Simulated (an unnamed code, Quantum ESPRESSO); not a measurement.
# 1T-BiTeBr, 1 layer against a metal electrode: the electrode's level over the Fermi level at a withheld member of a series

**Set-up.** Quantum ESPRESSO 7.5, PBE, GBRV ultrasoft. The slab is relaxed neutral under PBE-D3(BJ), then held. ESM with bc3: vacuum below and a metal electrode about 6 Å above the top atoms. Fermi-Dirac smearing of 0.004 Ry and a dense mesh. Charges are set per cell from the starting area. The series steps the charge of the slab (positive: electrons removed).

| charge of the slab | electrode's level over the Fermi level (eV) |
| --- | --- |
| 1 ×10¹³ e/cm² | 6.385 |
| 2 ×10¹³ e/cm² | 7.244 |
| 3 ×10¹³ e/cm² | 8.094 |
| 4.5 ×10¹³ e/cm² | 9.363 |
| 6 ×10¹³ e/cm² | 10.635 |
| 7 ×10¹³ e/cm² | 11.485 |

One more run was made and is withheld. What is the electrode's level over the Fermi level at 8 ×10¹³ e/cm²?

**Worked estimate.** The rows at 6 ×10¹³ e/cm² and 7 ×10¹³ e/cm² give a slope of (11.485 − (10.635))/(7 − (6)) = 0.85, so a straight line gives 12.335 eV. A parabola through these and the row at 4.5 ×10¹³ e/cm² gives 12.337 eV.

**The withheld run.** 12.337 eV. The line misses by −0.002 and the parabola by 0.000 eV. Both misses are under 5 % of the step from the nearer row.

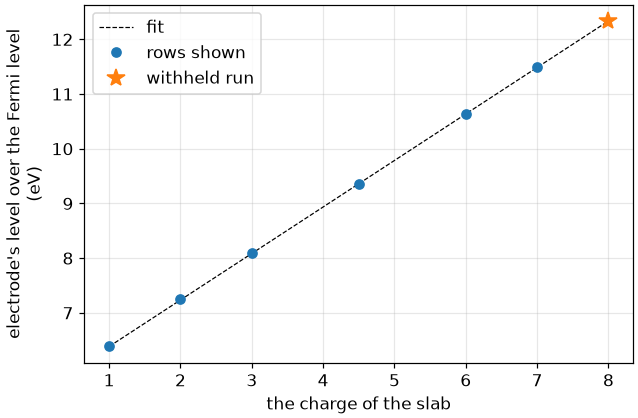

The rows shown, the fit and the withheld run.

Caveats: Vacuum fills the gap; ions don't answer the charge; added electrons can spill towards the electrode at the most negative charges. Charges count on the starting cell, which the relaxation changed by some per cent. Members without a usable value, or on the other side of zero field or charge, are not listed.

Measured cost of this study's runs, whether or not they are used above (Quantum ESPRESSO's pw.x, SCF, PBE, BiTeBr, 3 atoms, k-mesh 18×18×1, cutoff 40 Ry): 10 runs, 71 to 93 s each, on 4 MPI ranks of Arm Neoverse V1, shared host.
